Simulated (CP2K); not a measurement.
**PM6 run of SiNH4O2 (SMILES N[Si](O)O)**

What is the energy change on altering one bond length of SiNH4O2 at PM6? 

The results are computed with CP2K 2026.2.

## Step 1: The molecule

The species is SiNH4O2 (8 atoms), meant as a doublet with charge 0. As SMILES, `N[Si](O)O`. The shape is that of a PBE0-D4/def2-TZVP optimisation. This is one conformer, not always the lowest.

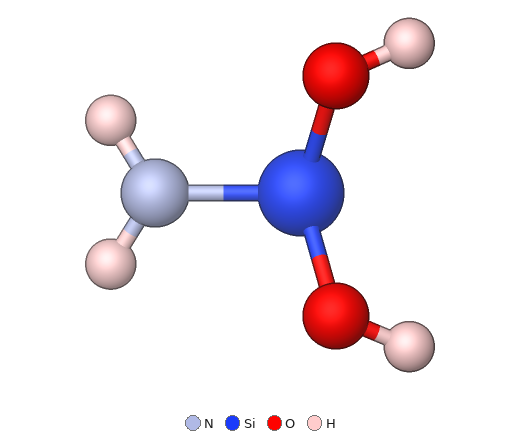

The structure, seen from a chosen angle (nitrogen light blue, silicon blue, oxygen red, hydrogen pink).

## Step 2: The energy at PM6

molecule.inp

```
&GLOBAL
  PROJECT_NAME molecule
  RUN_TYPE ENERGY
  PRINT_LEVEL MEDIUM
&END GLOBAL

&FORCE_EVAL
  METHOD Quickstep
  &DFT
    MULTIPLICITY 2
    SPIN_POLARIZED T
    &QS
      METHOD PM6
      EPS_DEFAULT 1.0E-10
      &SE
        &COULOMB
          CUTOFF [angstrom] 50
          RC_RANGE [angstrom] 0
        &END COULOMB
        &EXCHANGE
          CUTOFF [angstrom] 50
          RC_RANGE [angstrom] 0
        &END EXCHANGE
      &END SE
    &END QS
    &POISSON
      PERIODIC NONE
      POISSON_SOLVER ANALYTIC
    &END POISSON
    &SCF
      SCF_GUESS ATOMIC
      EPS_SCF 1.0E-07
      MAX_SCF 80
      ADDED_MOS 2
      &DIAGONALIZATION
        ALGORITHM STANDARD
      &END DIAGONALIZATION
      &MIXING
        METHOD DIRECT_P_MIXING
        ALPHA 0.4
      &END MIXING
    &END SCF
    &PRINT
      &MOMENTS
        PERIODIC F
        REFERENCE COM
        MAX_MOMENT 1
      &END MOMENTS
      &MO ON
        ENERGIES T
        OCCUPATION_NUMBERS T
        NDIGITS 6
        &EACH
          QS_SCF 0
        &END EACH
        ADD_LAST NUMERIC
      &END MO
      &HIRSHFELD OFF
      &END HIRSHFELD
    &END PRINT
  &END DFT
  &SUBSYS
    &CELL
      ABC 13.7 14.3 10.7
      PERIODIC NONE
    &END CELL
    &COORD
      UNIT bohr
      N     -0.9410836     2.3942830     0.2443416
      Si     0.1814137    -0.4603373    -0.7105370
      O      3.1021744    -0.5448080     0.3828585
      O     -1.8075230    -2.5222175     0.5251549
      H      0.1345485     3.9570865     0.1230212
      H     -2.8035977     2.7729841     0.2088147
      H      4.2535845    -1.6024878    -0.5308241
      H     -1.9452841    -4.1025954    -0.3480876
    &END COORD
    &TOPOLOGY
      &CENTER_COORDINATES
      &END CENTER_COORDINATES
    &END TOPOLOGY
  &END SUBSYS
&END FORCE_EVAL
```

On the command line:

```console
$ OMP_NUM_THREADS=1 cp2k.psmp -i molecule.inp -o molecule.out
```

Output:

```text
CP2K| version string:                                       CP2K version 2026.2
 CP2K| Input file name                                              molecule.inp

 GLOBAL| Basis set file name                                           BASIS_SET
 GLOBAL| Potential file name                                           POTENTIAL
 GLOBAL| Coordinate file name                                      __STD_INPUT__
 GLOBAL| Method name                                                        CP2K
 GLOBAL| Project name                                                   molecule
 GLOBAL| Run type                                                         ENERGY
 GLOBAL| FFT library                                                       FFTW3
 GLOBAL| Diagonalization library                                       ScaLAPACK
 GLOBAL| Global print level                                               MEDIUM
 GLOBAL| Total number of message passing processes                             1
 GLOBAL| Number of threads for this process                                    1
 GLOBAL| CPU model name                                            AMD EPYC 7571

 CELL| Volume [angstrom^3]:                                          2096.237000
 CELL| Vector a [angstrom]:      13.700     0.000     0.000   |a| =    13.700000
 CELL| Vector b [angstrom]:       0.000    14.300     0.000   |b| =    14.300000
 CELL| Vector c [angstrom]:       0.000     0.000    10.700   |c| =    10.700000
 CELL| Angle (b,c), alpha [degree]:                                    90.000000
 CELL| Angle (a,c), beta  [degree]:                                    90.000000
 CELL| Angle (a,b), gamma [degree]:                                    90.000000
 CELL| Numerically orthorhombic:                                             YES
 CELL| Periodicity                                                          NONE

 GENERATE|  Preliminary Number of Bonds generated:                             0
 GENERATE|  Achieved consistency in connectivity generation.

                                   2008 - 2015

 SEMIEMPIRICAL|                             Coulomb Integral cutoff/taper values
 SEMIEMPIRICAL| Cutoff [a.u.]                                             94.486
 SEMIEMPIRICAL| Taper  [a.u.]                                             94.486
 SEMIEMPIRICAL| Range  [a.u.]                                              0.000

 SEMIEMPIRICAL|                            Exchange Integral cutoff/taper values
 SEMIEMPIRICAL| Cutoff [a.u.]                                             94.486
 SEMIEMPIRICAL| Taper  [a.u.]                                             94.486
 SEMIEMPIRICAL| Range  [a.u.]                                              0.000

 ATOMIC KIND INFORMATION

  1. Atomic kind: N                                     Number of atoms:       1

     Orbital Basis Set                                           Nitrogen_STO-6G

       Number of orbital shell sets:                                           2
       Number of orbital shells:                                               2
       Number of primitive Cartesian functions:                               12
       Number of Cartesian basis functions:                                    4
       Number of spherical basis functions:                                    4
       Norm type:                                                              2

     AE Potential information for                                       Nitrogen
       Gaussian exponent of the core charge distribution:               3.555556
       Electronic configuration (s p d ...):                       2   3   0   0

  2. Atomic kind: Si                                    Number of atoms:       1

     Orbital Basis Set                                            Silicon_STO-6G

       Number of orbital shell sets:                                           3
       Number of orbital shells:                                               3
       Number of primitive Cartesian functions:                               18
       Number of Cartesian basis functions:                                   10
       Number of spherical basis functions:                                    9
       Norm type:                                                              2

     AE Potential information for                                        Silicon
       Gaussian exponent of the core charge distribution:               1.623245
       Electronic configuration (s p d ...):                       2   2   0   0

  3. Atomic kind: O                                     Number of atoms:       2

     Orbital Basis Set                                             Oxygen_STO-6G

       Number of orbital shell sets:                                           2
       Number of orbital shells:                                               2
       Number of primitive Cartesian functions:                               12
       Number of Cartesian basis functions:                                    4
       Number of spherical basis functions:                                    4
       Norm type:                                                              2

     AE Potential information for                                         Oxygen
       Gaussian exponent of the core charge distribution:               3.753049
       Electronic configuration (s p d ...):                       2   4   0   0

  4. Atomic kind: H                                     Number of atoms:       4

     Orbital Basis Set                                           Hydrogen_STO-6G

       Number of orbital shell sets:                                           1
       Number of orbital shells:                                               1
       Number of primitive Cartesian functions:                                6
       Number of Cartesian basis functions:                                    1
       Number of spherical basis functions:                                    1
       Norm type:                                                              2

     AE Potential information for                                       Hydrogen
       Gaussian exponent of the core charge distribution:              12.500000
       Electronic configuration (s p d ...):                       1   0   0   0

 MOLECULE KIND INFORMATION

 All atoms are their own molecule, skipping detailed information

 TOTAL NUMBERS AND MAXIMUM NUMBERS

  Total number of            - Atomic kinds:                                   4
                             - Atoms:                                          8
                             - Shell sets:                                    13
                             - Shells:                                        13
                             - Primitive Cartesian functions:                 78
                             - Cartesian basis functions:                     26
                             - Spherical basis functions:                     25

  Maximum angular momentum of the orbital basis functions:                     2

 MODULE QUICKSTEP: ATOMIC COORDINATES IN ANGSTROM

   Atom Kind Element         X             Y             Z       Z(eff)     Mass
      1    1 N     7      5.968350      8.455500      5.528350   5.0000  14.0067
      2    2 Si   14      6.562350      6.944900      5.023050   4.0000  28.0855
      3    3 O     8      8.107950      6.900200      5.601650   6.0000  15.9994
      4    3 O     8      5.509850      5.853800      5.676950   6.0000  15.9994
      5    4 H     1      6.537550      9.282500      5.464150   1.0000   1.0079
      6    4 H     1      4.982750      8.655900      5.509550   1.0000   1.0079
      7    4 H     1      8.717250      6.340500      5.118150   1.0000   1.0079
      8    4 H     1      5.436950      5.017500      5.214850   1.0000   1.0079

 SCF PARAMETERS         Density guess:                                    ATOMIC
                        --------------------------------------------------------
                        max_scf:                                              80
                        max_scf_history:                                       0
                        max_diis:                                              4
                        --------------------------------------------------------
                        eps_scf:                                        1.00E-07
                        eps_scf_history:                                0.00E+00
                        eps_diis:                                       1.00E-01
                        eps_eigval:                                     1.00E-05
                        --------------------------------------------------------
                        level_shift [a.u.]:                             0.000000
                        added MOs                                         2    2
                        --------------------------------------------------------
                        Mixing method:                           DIRECT_P_MIXING
                        --------------------------------------------------------
                        No outer SCF

 PW_GRID| Information for grid number                                          1
 PW_GRID| Cutoff [a.u.]                                                      1.0
 PW_GRID| spherical cutoff:                                                   NO
 PW_GRID|   Bounds   1             -6       5                Points:          12
 PW_GRID|   Bounds   2             -7       7                Points:          15
 PW_GRID|   Bounds   3             -4       4                Points:           9
 PW_GRID| Volume element (a.u.^3)   8.732         Volume (a.u.^3)     14146.1086
 PW_GRID| Grid span                                                    FULLSPACE

 POISSON| Solver                                                        ANALYTIC
 POISSON| Periodicity                                                       NONE

 Extrapolation method: initial_guess

 Spin 1

 Number of electrons:                                                         13
 Number of occupied orbitals:                                                 13
 Number of molecular orbitals:                                                15

 Spin 2

 Number of electrons:                                                         12
 Number of occupied orbitals:                                                 12
 Number of molecular orbitals:                                                14

 Number of orbital functions:                                                 25
 Number of independent orbital functions:                                     25

 SCF WAVEFUNCTION OPTIMIZATION

  Step     Update method      Time    Convergence         Total energy    Change
  ------------------------------------------------------------------------------
     1 P_Mix/Diag. 0.40E+00    0.0     0.44800072       -26.9052763007 -2.69E+01
     2 P_Mix/Diag. 0.40E+00    0.0     0.24239869       -28.9055306886 -2.00E+00
     3 P_Mix/Diag. 0.40E+00    0.0     0.14701939       -30.2959671282 -1.39E+00
     4 P_Mix/Diag. 0.40E+00    0.0     0.08967825       -31.2122881630 -9.16E-01
     5 DIIS/Diag.  0.79E-02    0.0     0.14408568       -31.7972802730 -5.85E-01
     6 P_Mix/Diag. 0.40E+00    0.0     0.01777786       -32.7518765373 -9.55E-01
     7 DIIS/Diag.  0.15E-02    0.0     0.02128383       -32.7521949648 -3.18E-04
     8 DIIS/Diag.  0.32E-02    0.0     0.00578562       -32.7532652414 -1.07E-03
     9 DIIS/Diag.  0.36E-02    0.0     0.00381942       -32.7530441166  2.21E-04
    10 DIIS/Diag.  0.34E-02    0.0     0.00834518       -32.7531549933 -1.11E-04
    11 DIIS/Diag.  0.41E-02    0.0     0.04847436       -32.7527943939  3.61E-04
    12 DIIS/Diag.  0.13E-03    0.0     0.00048125       -32.7539065420 -1.11E-03
    13 DIIS/Diag.  0.54E-04    0.0     0.00028163       -32.7539074541 -9.12E-07
    14 DIIS/Diag.  0.28E-04    0.0     0.00017521       -32.7539076883 -2.34E-07
    15 DIIS/Diag.  0.10E-04    0.0     0.00006631       -32.7539077609 -7.26E-08
    16 DIIS/Diag.  0.52E-05    0.0     0.00004576       -32.7539077707 -9.85E-09
    17 DIIS/Diag.  0.20E-05    0.0     0.00002656       -32.7539077729 -2.19E-09
    18 DIIS/Diag.  0.39E-06    0.0     0.00000452       -32.7539077733 -4.19E-10
    19 DIIS/Diag.  0.18E-06    0.0     0.00000034       -32.7539077733 -1.85E-11
    20 DIIS/Diag.  0.13E-06    0.0     0.00000051       -32.7539077733 -8.60E-13
    21 DIIS/Diag.  0.83E-07    0.0     0.00000031       -32.7539077733 -1.15E-12
    22 DIIS/Diag.  0.84E-07    0.0     0.00000039       -32.7539077733 -1.28E-13
    23 DIIS/Diag.  0.71E-07    0.0     0.00000013       -32.7539077733  0.00E+00
    24 DIIS/Diag.  0.62E-07    0.0     0.00000012       -32.7539077733 -1.92E-13
    25 DIIS/Diag.  0.54E-07    0.0     0.00000005       -32.7539077733 -1.21E-13

  *** SCF run converged in    25 steps ***

  Core-core repulsion energy [eV]:                           1400.86334382342852
  Core Hamiltonian energy [eV]:                             -1502.23100284491693
  Two-electron integral energy [eV]:                        -1579.82299640224664
  Electronic energy [eV]:                                   -2292.14250104604025

  Total energy [eV]:                                         -891.27915722261184

  Atomic reference energy [eV]:                               886.42522875674422
  Heat of formation [kcal/mol]:                              -111.93425842828763

 MO| ALPHA EIGENVALUES AND OCCUPATION NUMBERS
 MO|
 MO|  Index      Eigenvalue [a.u.]        Eigenvalue [eV]             Occupation
 MO|      1              -1.115856             -30.363989               1.000000
 MO|      2              -1.109345             -30.186815               1.000000
 MO|      3              -1.095698             -29.815472               1.000000
 MO|      4              -0.696967             -18.965431               1.000000
 MO|      5              -0.662767             -18.034800               1.000000
 MO|      6              -0.604310             -16.444115               1.000000
 MO|      7              -0.560660             -15.256331               1.000000
 MO|      8              -0.508635             -13.840661               1.000000
 MO|      9              -0.497742             -13.544255               1.000000
 MO|     10              -0.482613             -13.132554               1.000000
 MO|     11              -0.450451             -12.257392               1.000000
 MO|     12              -0.374123             -10.180396               1.000000
 MO|     13              -0.267374              -7.275618               1.000000
 MO|     14               0.014195               0.386261               0.000000
 MO|     15               0.024104               0.655902               0.000000
 MO| Sum:                                                              13.000000
 MO| E(Fermi):           -0.267374 a.u.         -7.275618 eV
 MO| Band gap:            0.281569 a.u.          7.661879 eV

 MO| BETA EIGENVALUES AND OCCUPATION NUMBERS
 MO|
 MO|  Index      Eigenvalue [a.u.]        Eigenvalue [eV]             Occupation
 MO|      1              -1.110123             -30.207990               1.000000
 MO|      2              -1.097147             -29.854888               1.000000
 MO|      3              -1.083777             -29.491061               1.000000
 MO|      4              -0.693172             -18.862160               1.000000
 MO|      5              -0.658373             -17.915235               1.000000
 MO|      6              -0.600575             -16.342473               1.000000
 MO|      7              -0.550591             -14.982340               1.000000
 MO|      8              -0.497923             -13.549166               1.000000
 MO|      9              -0.492060             -13.389638               1.000000
 MO|     10              -0.470414             -12.800628               1.000000
 MO|     11              -0.446331             -12.145285               1.000000
 MO|     12              -0.368056             -10.015308               1.000000
 MO|     13              -0.042569              -1.158351               0.000000
 MO|     14               0.026605               0.723953               0.000000
 MO| Sum:                                                              12.000000
 MO| E(Fermi):           -0.368056 a.u.        -10.015308 eV
 MO| Band gap:            0.325487 a.u.          8.856957 eV

 POPULATION ANALYSIS

 # Atom  Element  Kind  Atomic population (alpha,beta)   Net charge  Spin moment
      1     N        1           2.784223     2.704946    -0.489169     0.079278
      2     Si       2           2.225973     1.457445     0.316583     0.768528
      3     O        3           3.285118     3.214002    -0.499120     0.071116
      4     O        3           3.285128     3.214016    -0.499143     0.071112
      5     H        4           0.382579     0.376131     0.241290     0.006449
      6     H        4           0.382580     0.376129     0.241291     0.006450
      7     H        4           0.327200     0.328662     0.344138    -0.001463
      8     H        4           0.327199     0.328669     0.344132    -0.001471
 # Total charge and spin        13.000000    12.000000    -0.000000

 SE_DIPOLE| Dipole type                                             non-periodic
 SE_DIPOLE| Moment [a.u.]          -0.04855053       0.18980689       1.00038238
 SE_DIPOLE| Moment [Debye]         -0.12340313       0.48244095       2.54271813
 SE_DIPOLE| Derivative [a.u.]       0.00000000       0.00000000       0.00000000

 ENERGY| Total FORCE_EVAL ( QS ) energy [hartree]            -32.753907773340515

 MEMORY| Estimated peak process memory [MiB]                                 207

 -------------------------------------------------------------------------------
 ----                             MULTIGRID INFO                            ----
 -------------------------------------------------------------------------------
 total grid count     :          2352              cutoff [a.u.]            1.00

 -------------------------------------------------------------------------------
 -                                                                             -
 -                                T I M I N G                                  -
 -                                                                             -
 -------------------------------------------------------------------------------
 SUBROUTINE                       CALLS  ASD         SELF TIME        TOTAL TIME
                                MAXIMUM       AVERAGE  MAXIMUM  AVERAGE  MAXIMUM
 CP2K                                 1  1.0    0.013    0.013    0.331    0.331
 qs_energies                          1  2.0    0.000    0.000    0.296    0.296
 scf_env_do_scf                       1  3.0    0.000    0.000    0.287    0.287
 scf_env_do_scf_inner_loop           25  4.0    0.005    0.005    0.287    0.287
 qs_scf_new_mos                      25  5.0    0.001    0.001    0.217    0.217
 calculate_dm_sparse                 50  6.0    0.001    0.001    0.126    0.126
 cp_dbcsr_plus_fm_fm_t               50  7.0    0.002    0.002    0.123    0.123
 dbcsr_multiply_generic              50  8.0    0.004    0.004    0.090    0.090
 qs_ks_update_qs_env                 25  5.0    0.000    0.000    0.056    0.056
 rebuild_ks_matrix                   25  6.0    0.000    0.000    0.053    0.053
 build_se_fock_matrix                25  7.0    0.001    0.001    0.053    0.053
 make_m2s                           100  9.0    0.002    0.002    0.046    0.046
 build_fock_matrix_coulomb           25  8.0    0.008    0.008    0.039    0.039
 dbcsr_complete_redistribute        150  8.3    0.016    0.016    0.038    0.038
 eigensolver_simple                  50  6.0    0.008    0.008    0.037    0.037
 -------------------------------------------------------------------------------

 -------------------------------------------------------------------------------
```

Run time: 2.1 s. Hardware: 1 thread of AMD EPYC, shared host; peak memory 0.2 GiB.

(Part 1 of 2 ends here.)
